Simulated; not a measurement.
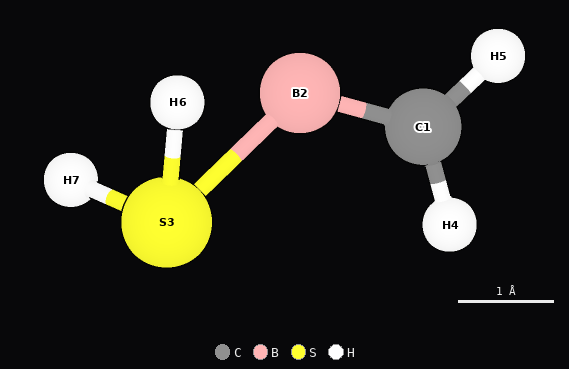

**Figure 1.** The structure as given in the input (ball-and-stick view, seen at a tilt; atoms are numbered from 1 in the order of the input). Bond lengths as drawn: B–C 1.41 Å, B–S 2.02 Å, C–H 1.09 to 1.10 Å and H–S 1.36 to 1.42 Å.

**CH₄BS: molecular dynamics (part 1 of 3)**

The run: molecular dynamics of CH₄BS, multiplicity 2. Method and program: UKS PBE0/cc-pVDZ.

It belongs to a series of runs on one base structure; here: dynamics from the highest image of the converged band. Figures and captions count atoms from 1; the log counts them from 0 in places.

### Input
```yaml
crystal:
  periodic: [false, false, false]
  atoms:
    - { symbol: C, position_ang: [-0.905133, 0.625705, -0.846972] }
    - { symbol: B, position_ang: [-0.369553, 0.126634, 0.363747] }
    - { symbol: S, position_ang: [1.495817, -0.644646, 0.518226] }
    - { symbol: H, position_ang: [-0.416491, 0.472416, -1.816888] }
    - { symbol: H, position_ang: [-1.857328, 1.164258, -0.883256] }
    - { symbol: H, position_ang: [0.887808, 0.087423, 1.569978] }
    - { symbol: H, position_ang: [1.164869, -1.831801, 1.095165] }
magnetization:
  spin_polarized: true
  initial_magnetization: 1
basis:
  gaussian: { orbitals: cc-pVDZ }
hamiltonian:
  xc: pbe0
md:
  timestep: 0.5
  n_steps: 200
  ensemble: nve
  temperature: 300.0
  initial_velocities: maxwell_boltzmann
  seed: 10768
```

Run as:
```bash
dft run input.yaml --threads 2 --pin off --max-ram 3072MiB --backend cpu --events-out ev --progress --plain --runs-dir out
```

### Output
```
Engine: dft, x86_64-unknown-linux-gnu
Functional definition: PBE0
  parameter a = 0.25
  parameter kappa = 0.804
  parameter beta = 0.06672455060314922
  exchange = (1 - a)*pbe_x(kappa = kappa, mu = beta*pi^2/3) + a*exact_x
  correlation = pbe_c(beta = beta)
727 factors; integrals over basis functions are off by at most 3.4e-4 eV
mean field evaluation 1: about -12595.7603 eV, gradient 3.7e1 eV
mean field evaluation 2: about -12558.6418 eV, gradient 7.3e1 eV
mean field evaluation 4: about -12603.3664 eV, gradient 6.7e0 eV
mean field evaluation 8: about -12603.6777 eV, gradient 5.3e-1 eV
mean field evaluation 16: about -12603.6808 eV, gradient 4.1e-3 eV
mean field -12603.68084820 eV, -463.1767280896 hartree, gradient 8.8e-5 eV, S^2 0.769558; 0 other end points of the search recorded, 0 dependent functions left out
the calculation of the forces begins
reference -12603.68087070 eV, -463.1767289163 hartree; 16, 15 occupied and 50, 51 virtual orbitals, 727 factors
md step     0: t =     0.00 fs  T =   300.0 K  F+E_penalty+E_count = -12603.68084820 eV  E_kin = 0.193890 eV  conserved = -12603.48695820 eV  (36 SCF iters)
these checks for a lower state are left out or cut short: starts, cluster_reference, orbital_swaps, neighbouring_geometries, increment
727 factors; integrals over basis functions are off by at most 3.4e-4 eV
mean field -12603.67840030 eV, -463.1766381309 hartree, gradient 2.7e-5 eV, S^2 0.770038; 0 other end points of the search recorded, 0 dependent functions left out
the calculation of the forces begins
reference -12603.67842280 eV, -463.1766389577 hartree; 16, 15 occupied and 50, 51 virtual orbitals, 727 factors
md step     1: t =     0.50 fs  T =   296.3 K  F+E_penalty+E_count = -12603.67840030 eV  E_kin = 0.191486 eV  conserved = -12603.48691389 eV  (33 SCF iters)
[... from here on the SCF iterations and repeated set-up lines of each step are left out, up to the last step ...]
md step     2: t =     1.00 fs  T =   286.0 K  F+E_penalty+E_count = -12603.67164867 eV  E_kin = 0.184826 eV  conserved = -12603.48682289 eV  (34 SCF iters)
md step     3: t =     1.50 fs  T =   271.2 K  F+E_penalty+E_count = -12603.66196836 eV  E_kin = 0.175254 eV  conserved = -12603.48671440 eV  (34 SCF iters)
md step     4: t =     2.00 fs  T =   254.4 K  F+E_penalty+E_count = -12603.65101851 eV  E_kin = 0.164396 eV  conserved = -12603.48662278 eV  (34 SCF iters)
md step     5: t =     2.50 fs  T =   237.7 K  F+E_penalty+E_count = -12603.64021455 eV  E_kin = 0.153641 eV  conserved = -12603.48657345 eV  (34 SCF iters)
md step     6: t =     3.00 fs  T =   222.4 K  F+E_penalty+E_count = -12603.63033669 eV  E_kin = 0.143765 eV  conserved = -12603.48657211 eV  (34 SCF iters)
md step     7: t =     3.50 fs  T =   208.6 K  F+E_penalty+E_count = -12603.62143430 eV  E_kin = 0.134830 eV  conserved = -12603.48660412 eV  (33 SCF iters)
md step     8: t =     4.00 fs  T =   195.6 K  F+E_penalty+E_count = -12603.61303881 eV  E_kin = 0.126395 eV  conserved = -12603.48664411 eV  (33 SCF iters)
md step     9: t =     4.50 fs  T =   182.4 K  F+E_penalty+E_count = -12603.60455138 eV  E_kin = 0.117884 eV  conserved = -12603.48666762 eV  (33 SCF iters)
md step    10: t =     5.00 fs  T =   168.6 K  F+E_penalty+E_count = -12603.59561750 eV  E_kin = 0.108956 eV  conserved = -12603.48666127 eV  (33 SCF iters)
md step    11: t =     5.50 fs  T =   154.3 K  F+E_penalty+E_count = -12603.58633796 eV  E_kin = 0.099712 eV  conserved = -12603.48662576 eV  (33 SCF iters)
md step    12: t =     6.00 fs  T =   140.3 K  F+E_penalty+E_count = -12603.57726461 eV  E_kin = 0.090691 eV  conserved = -12603.48657344 eV  (33 SCF iters)
md step    13: t =     6.50 fs  T =   127.9 K  F+E_penalty+E_count = -12603.56921478 eV  E_kin = 0.082693 eV  conserved = -12603.48652200 eV  (33 SCF iters)
md step    14: t =     7.00 fs  T =   118.4 K  F+E_penalty+E_count = -12603.56299152 eV  E_kin = 0.076502 eV  conserved = -12603.48648939 eV  (33 SCF iters)
md step    15: t =     7.50 fs  T =   112.4 K  F+E_penalty+E_count = -12603.55910446 eV  E_kin = 0.072617 eV  conserved = -12603.48648763 eV  (32 SCF iters)
md step    16: t =     8.00 fs  T =   110.0 K  F+E_penalty+E_count = -12603.55758169 eV  E_kin = 0.071063 eV  conserved = -12603.48651902 eV  (33 SCF iters)
md step    17: t =     8.50 fs  T =   110.4 K  F+E_penalty+E_count = -12603.55793288 eV  E_kin = 0.071358 eV  conserved = -12603.48657530 eV  (33 SCF iters)
md step    18: t =     9.00 fs  T =   112.4 K  F+E_penalty+E_count = -12603.55928113 eV  E_kin = 0.072642 eV  conserved = -12603.48663929 eV  (33 SCF iters)
md step    19: t =     9.50 fs  T =   114.4 K  F+E_penalty+E_count = -12603.56063373 eV  E_kin = 0.073944 eV  conserved = -12603.48668972 eV  (34 SCF iters)
md step    20: t =    10.00 fs  T =   115.3 K  F+E_penalty+E_count = -12603.56121506 eV  E_kin = 0.074507 eV  conserved = -12603.48670778 eV  (34 SCF iters)
md step    21: t =    10.50 fs  T =   114.6 K  F+E_penalty+E_count = -12603.56075786 eV  E_kin = 0.074074 eV  conserved = -12603.48668403 eV  (38 SCF iters)
md step    22: t =    11.00 fs  T =   113.0 K  F+E_penalty+E_count = -12603.55964635 eV  E_kin = 0.073023 eV  conserved = -12603.48662299 eV  (35 SCF iters)
md step    23: t =    11.50 fs  T =   111.9 K  F+E_penalty+E_count = -12603.55884095 eV  E_kin = 0.072298 eV  conserved = -12603.48654324 eV  (34 SCF iters)
md step    24: t =    12.00 fs  T =   113.1 K  F+E_penalty+E_count = -12603.55958718 eV  E_kin = 0.073116 eV  conserved = -12603.48647134 eV  (35 SCF iters)
md step    25: t =    12.50 fs  T =   118.5 K  F+E_penalty+E_count = -12603.56300596 eV  E_kin = 0.076575 eV  conserved = -12603.48643063 eV  (35 SCF iters)
md step    26: t =    13.00 fs  T =   128.9 K  F+E_penalty+E_count = -12603.56973615 eV  E_kin = 0.083306 eV  conserved = -12603.48643013 eV  (33 SCF iters)
md step    27: t =    13.50 fs  T =   144.4 K  F+E_penalty+E_count = -12603.57979630 eV  E_kin = 0.093336 eV  conserved = -12603.48646009 eV  (34 SCF iters)
md step    28: t =    14.00 fs  T =   164.4 K  F+E_penalty+E_count = -12603.59273618 eV  E_kin = 0.106240 eV  conserved = -12603.48649579 eV  (34 SCF iters)
md step    29: t =    14.50 fs  T =   188.0 K  F+E_penalty+E_count = -12603.60801249 eV  E_kin = 0.121503 eV  conserved = -12603.48650914 eV  (34 SCF iters)
md step    30: t =    15.00 fs  T =   215.0 K  F+E_penalty+E_count = -12603.62542089 eV  E_kin = 0.138940 eV  conserved = -12603.48648054 eV  (35 SCF iters)
md step    31: t =    15.50 fs  T =   246.0 K  F+E_penalty+E_count = -12603.64540872 eV  E_kin = 0.159004 eV  conserved = -12603.48640441 eV  (41 SCF iters)
md step    32: t =    16.00 fs  T =   283.0 K  F+E_penalty+E_count = -12603.66916755 eV  E_kin = 0.182877 eV  conserved = -12603.48629048 eV  (41 SCF iters)
md step    33: t =    16.50 fs  T =   328.5 K  F+E_penalty+E_count = -12603.69849035 eV  E_kin = 0.212330 eV  conserved = -12603.48616008 eV  (40 SCF iters)
md step    34: t =    17.00 fs  T =   385.9 K  F+E_penalty+E_count = -12603.73545021 eV  E_kin = 0.249409 eV  conserved = -12603.48604091 eV  (40 SCF iters)
md step    35: t =    17.50 fs  T =   458.0 K  F+E_penalty+E_count = -12603.78198347 eV  E_kin = 0.296022 eV  conserved = -12603.48596143 eV  (41 SCF iters)
md step    36: t =    18.00 fs  T =   547.0 K  F+E_penalty+E_count = -12603.83946255 eV  E_kin = 0.353515 eV  conserved = -12603.48594747 eV  (42 SCF iters)
md step    37: t =    18.50 fs  T =   653.4 K  F+E_penalty+E_count = -12603.90832297 eV  E_kin = 0.422305 eV  conserved = -12603.48601839 eV  (42 SCF iters)
md step    38: t =    19.00 fs  T =   776.1 K  F+E_penalty+E_count = -12603.98779655 eV  E_kin = 0.501612 eV  conserved = -12603.48618489 eV  (43 SCF iters)
md step    39: t =    19.50 fs  T =   911.9 K  F+E_penalty+E_count = -12604.07579253 eV  E_kin = 0.589351 eV  conserved = -12603.48644186 eV  (43 SCF iters)
md step    40: t =    20.00 fs  T =  1055.6 K  F+E_penalty+E_count = -12604.16900176 eV  E_kin = 0.682243 eV  conserved = -12603.48675891 eV  (46 SCF iters)
md step    41: t =    20.50 fs  T =  1201.1 K  F+E_penalty+E_count = -12604.26335110 eV  E_kin = 0.776288 eV  conserved = -12603.48706300 eV  (59 SCF iters)
md step    42: t =    21.00 fs  T =  1342.8 K  F+E_penalty+E_count = -12604.35505672 eV  E_kin = 0.867874 eV  conserved = -12603.48718252 eV  (48 SCF iters)
md step    43: t =    21.50 fs  T =  1480.8 K  F+E_penalty+E_count = -12604.44335393 eV  E_kin = 0.957040 eV  conserved = -12603.48631412 eV  (49 SCF iters)
md step    44: t =    22.00 fs  T =  1644.4 K  F+E_penalty+E_count = -12604.54463074 eV  E_kin = 1.062779 eV  conserved = -12603.48185174 eV  (54 SCF iters)
md step    45: t =    22.50 fs  T =  1878.9 K  F+E_penalty+E_count = -12604.69681370 eV  E_kin = 1.214347 eV  conserved = -12603.48246658 eV  (45 SCF iters)
md step    46: t =    23.00 fs  T =  2195.6 K  F+E_penalty+E_count = -12604.90293051 eV  E_kin = 1.419020 eV  conserved = -12603.48391033 eV  (46 SCF iters)
md step    47: t =    23.50 fs  T =  2572.7 K  F+E_penalty+E_count = -12605.14859637 eV  E_kin = 1.662752 eV  conserved = -12603.48584412 eV  (44 SCF iters)
md step    48: t =    24.00 fs  T =  2977.1 K  F+E_penalty+E_count = -12605.41170510 eV  E_kin = 1.924119 eV  conserved = -12603.48758611 eV  (39 SCF iters)
md step    49: t =    24.50 fs  T =  3373.9 K  F+E_penalty+E_count = -12605.66964003 eV  E_kin = 2.180561 eV  conserved = -12603.48907866 eV  (38 SCF iters)
md step    50: t =    25.00 fs  T =  3731.1 K  F+E_penalty+E_count = -12605.90182433 eV  E_kin = 2.411398 eV  conserved = -12603.49042650 eV  (36 SCF iters)
md step    51: t =    25.50 fs  T =  4020.4 K  F+E_penalty+E_count = -12606.08987840 eV  E_kin = 2.598362 eV  conserved = -12603.49151599 eV  (37 SCF iters)
md step    52: t =    26.00 fs  T =  4220.0 K  F+E_penalty+E_count = -12606.21954521 eV  E_kin = 2.727402 eV  conserved = -12603.49214308 eV  (36 SCF iters)
md step    53: t =    26.50 fs  T =  4318.7 K  F+E_penalty+E_count = -12606.28335340 eV  E_kin = 2.791159 eV  conserved = -12603.49219447 eV  (35 SCF iters)
md step    54: t =    27.00 fs  T =  4317.1 K  F+E_penalty+E_count = -12606.28187237 eV  E_kin = 2.790141 eV  conserved = -12603.49173121 eV  (34 SCF iters)
md step    55: t =    27.50 fs  T =  4226.7 K  F+E_penalty+E_count = -12606.22267034 eV  E_kin = 2.731731 eV  conserved = -12603.49093903 eV  (35 SCF iters)
md step    56: t =    28.00 fs  T =  4065.7 K  F+E_penalty+E_count = -12606.11766424 eV  E_kin = 2.627641 eV  conserved = -12603.49002325 eV  (35 SCF iters)
md step    57: t =    28.50 fs  T =  3854.3 K  F+E_penalty+E_count = -12605.98021192 eV  E_kin = 2.491066 eV  conserved = -12603.48914633 eV  (35 SCF iters)
md step    58: t =    29.00 fs  T =  3612.1 K  F+E_penalty+E_count = -12605.82288132 eV  E_kin = 2.334485 eV  conserved = -12603.48839674 eV  (35 SCF iters)
md step    59: t =    29.50 fs  T =  3355.2 K  F+E_penalty+E_count = -12605.65626974 eV  E_kin = 2.168472 eV  conserved = -12603.48779726 eV  (35 SCF iters)
md step    60: t =    30.00 fs  T =  3096.7 K  F+E_penalty+E_count = -12605.48875517 eV  E_kin = 2.001427 eV  conserved = -12603.48732769 eV  (35 SCF iters)
md step    61: t =    30.50 fs  T =  2846.8 K  F+E_penalty+E_count = -12605.32685539 eV  E_kin = 1.839906 eV  conserved = -12603.48694956 eV  (36 SCF iters)
md step    62: t =    31.00 fs  T =  2613.7 K  F+E_penalty+E_count = -12605.17583003 eV  E_kin = 1.689202 eV  conserved = -12603.48662766 eV  (37 SCF iters)
md step    63: t =    31.50 fs  T =  2404.3 K  F+E_penalty+E_count = -12605.04022369 eV  E_kin = 1.553884 eV  conserved = -12603.48634005 eV  (36 SCF iters)
md step    64: t =    32.00 fs  T =  2225.1 K  F+E_penalty+E_count = -12604.92417592 eV  E_kin = 1.438091 eV  conserved = -12603.48608453 eV  (36 SCF iters)
md step    65: t =    32.50 fs  T =  2081.9 K  F+E_penalty+E_count = -12604.83142823 eV  E_kin = 1.345554 eV  conserved = -12603.48587420 eV  (34 SCF iters)
md step    66: t =    33.00 fs  T =  1979.5 K  F+E_penalty+E_count = -12604.76509514 eV  E_kin = 1.279367 eV  conserved = -12603.48572773 eV  (36 SCF iters)
md step    67: t =    33.50 fs  T =  1921.2 K  F+E_penalty+E_count = -12604.72735066 eV  E_kin = 1.241692 eV  conserved = -12603.48565862 eV  (37 SCF iters)
md step    68: t =    34.00 fs  T =  1908.6 K  F+E_penalty+E_count = -12604.71920130 eV  E_kin = 1.233533 eV  conserved = -12603.48566833 eV  (37 SCF iters)
md step    69: t =    34.50 fs  T =  1941.4 K  F+E_penalty+E_count = -12604.74044662 eV  E_kin = 1.254697 eV  conserved = -12603.48574945 eV  (38 SCF iters)
md step    70: t =    35.00 fs  T =  2017.5 K  F+E_penalty+E_count = -12604.78978780 eV  E_kin = 1.303892 eV  conserved = -12603.48589580 eV  (38 SCF iters)
md step    71: t =    35.50 fs  T =  2133.4 K  F+E_penalty+E_count = -12604.86493357 eV  E_kin = 1.378818 eV  conserved = -12603.48611508 eV  (37 SCF iters)
md step    72: t =    36.00 fs  T =  2283.9 K  F+E_penalty+E_count = -12604.96251196 eV  E_kin = 1.476073 eV  conserved = -12603.48643896 eV  (33 SCF iters)
md step    73: t =    36.50 fs  T =  2461.3 K  F+E_penalty+E_count = -12605.07764539 eV  E_kin = 1.590722 eV  conserved = -12603.48692321 eV  (37 SCF iters)
md step    74: t =    37.00 fs  T =  2654.4 K  F+E_penalty+E_count = -12605.20316889 eV  E_kin = 1.715527 eV  conserved = -12603.48764184 eV  (35 SCF iters)
md step    75: t =    37.50 fs  T =  2846.9 K  F+E_penalty+E_count = -12605.32862428 eV  E_kin = 1.839967 eV  conserved = -12603.48865757 eV  (35 SCF iters)
md step    76: t =    38.00 fs  T =  3016.4 K  F+E_penalty+E_count = -12605.43946409 eV  E_kin = 1.949499 eV  conserved = -12603.48996525 eV  (34 SCF iters)
md step    77: t =    38.50 fs  T =  3134.7 K  F+E_penalty+E_count = -12605.51732871 eV  E_kin = 2.025937 eV  conserved = -12603.49139130 eV  (34 SCF iters)
md step    78: t =    39.00 fs  T =  3172.6 K  F+E_penalty+E_count = -12605.54289150 eV  E_kin = 2.050439 eV  conserved = -12603.49245215 eV  (34 SCF iters)
md step    79: t =    39.50 fs  T =  3111.0 K  F+E_penalty+E_count = -12605.50300924 eV  E_kin = 2.010653 eV  conserved = -12603.49235667 eV  (34 SCF iters)
md step    80: t =    40.00 fs  T =  2957.7 K  F+E_penalty+E_count = -12605.40191140 eV  E_kin = 1.911546 eV  conserved = -12603.49036536 eV  (34 SCF iters)
md step    81: t =    40.50 fs  T =  2760.0 K  F+E_penalty+E_count = -12605.27053772 eV  E_kin = 1.783766 eV  conserved = -12603.48677137 eV  (35 SCF iters)
md step    82: t =    41.00 fs  T =  2595.4 K  F+E_penalty+E_count = -12605.16097515 eV  E_kin = 1.677433 eV  conserved = -12603.48354248 eV  (35 SCF iters)
md step    83: t =    41.50 fs  T =  2530.6 K  F+E_penalty+E_count = -12605.11863223 eV  E_kin = 1.635530 eV  conserved = -12603.48310215 eV  (35 SCF iters)
md step    84: t =    42.00 fs  T =  2574.6 K  F+E_penalty+E_count = -12605.14974434 eV  E_kin = 1.663982 eV  conserved = -12603.48576222 eV  (35 SCF iters)
md step    85: t =    42.50 fs  T =  2673.4 K  F+E_penalty+E_count = -12605.21715934 eV  E_kin = 1.727805 eV  conserved = -12603.48935421 eV  (35 SCF iters)
md step    86: t =    43.00 fs  T =  2750.2 K  F+E_penalty+E_count = -12605.26911716 eV  E_kin = 1.777471 eV  conserved = -12603.49164640 eV  (36 SCF iters)
md step    87: t =    43.50 fs  T =  2751.7 K  F+E_penalty+E_count = -12605.27041729 eV  E_kin = 1.778393 eV  conserved = -12603.49202389 eV  (36 SCF iters)
md step    88: t =    44.00 fs  T =  2663.7 K  F+E_penalty+E_count = -12605.21262066 eV  E_kin = 1.721524 eV  conserved = -12603.49109663 eV  (37 SCF iters)
md step    89: t =    44.50 fs  T =  2502.0 K  F+E_penalty+E_count = -12605.10675774 eV  E_kin = 1.617072 eV  conserved = -12603.48968566 eV  (37 SCF iters)
md step    90: t =    45.00 fs  T =  2295.6 K  F+E_penalty+E_count = -12604.97196223 eV  E_kin = 1.483645 eV  conserved = -12603.48831676 eV  (37 SCF iters)
md step    91: t =    45.50 fs  T =  2074.0 K  F+E_penalty+E_count = -12604.82765683 eV  E_kin = 1.340457 eV  conserved = -12603.48719974 eV  (36 SCF iters)
md step    92: t =    46.00 fs  T =  1862.6 K  F+E_penalty+E_count = -12604.69013128 eV  E_kin = 1.203770 eV  conserved = -12603.48636113 eV  (38 SCF iters)
md step    93: t =    46.50 fs  T =  1680.5 K  F+E_penalty+E_count = -12604.57185821 eV  E_kin = 1.086096 eV  conserved = -12603.48576188 eV  (38 SCF iters)
md step    94: t =    47.00 fs  T =  1541.9 K  F+E_penalty+E_count = -12604.48189017 eV  E_kin = 0.996535 eV  conserved = -12603.48535503 eV  (39 SCF iters)
md step    95: t =    47.50 fs  T =  1456.5 K  F+E_penalty+E_count = -12604.42645158 eV  E_kin = 0.941347 eV  conserved = -12603.48510458 eV  (40 SCF iters)
md step    96: t =    48.00 fs  T =  1430.3 K  F+E_penalty+E_count = -12604.40941399 eV  E_kin = 0.924426 eV  conserved = -12603.48498768 eV  (40 SCF iters)
md step    97: t =    48.50 fs  T =  1466.2 K  F+E_penalty+E_count = -12604.43260759 eV  E_kin = 0.947617 eV  conserved = -12603.48499013 eV  (40 SCF iters)
md step    98: t =    49.00 fs  T =  1564.2 K  F+E_penalty+E_count = -12604.49601880 eV  E_kin = 1.010915 eV  conserved = -12603.48510380 eV  (39 SCF iters)
md step    99: t =    49.50 fs  T =  1721.5 K  F+E_penalty+E_count = -12604.59791527 eV  E_kin = 1.112590 eV  conserved = -12603.48532560 eV  (38 SCF iters)
md step   100: t =    50.00 fs  T =  1932.9 K  F+E_penalty+E_count = -12604.73491169 eV  E_kin = 1.249253 eV  conserved = -12603.48565846 eV  (40 SCF iters)
md step   101: t =    50.50 fs  T =  2190.7 K  F+E_penalty+E_count = -12604.90195845 eV  E_kin = 1.415845 eV  conserved = -12603.48611320 eV  (38 SCF iters)
md step   102: t =    51.00 fs  T =  2484.1 K  F+E_penalty+E_count = -12605.09221631 eV  E_kin = 1.605505 eV  conserved = -12603.48671085 eV  (38 SCF iters)
md step   103: t =    51.50 fs  T =  2799.5 K  F+E_penalty+E_count = -12605.29678027 eV  E_kin = 1.809298 eV  conserved = -12603.48748185 eV  (36 SCF iters)
md step   104: t =    52.00 fs  T =  3119.0 K  F+E_penalty+E_count = -12605.50427918 eV  E_kin = 2.015830 eV  conserved = -12603.48844931 eV  (34 SCF iters)
md step   105: t =    52.50 fs  T =  3421.0 K  F+E_penalty+E_count = -12605.70060355 eV  E_kin = 2.211023 eV  conserved = -12603.48958007 eV  (35 SCF iters)
md step   106: t =    53.00 fs  T =  3680.6 K  F+E_penalty+E_count = -12605.86947323 eV  E_kin = 2.378777 eV  conserved = -12603.49069626 eV  (34 SCF iters)
```

Cost: the PBE0/cc-pVDZ dynamics run behind this (7 atoms in its input) took 2.1 min of wall time on 2 threads of AMD EPYC 9B45 (Zen 5), with a peak memory of 0.17 GiB. The host was shared, so the time is rough. The program was a development build.
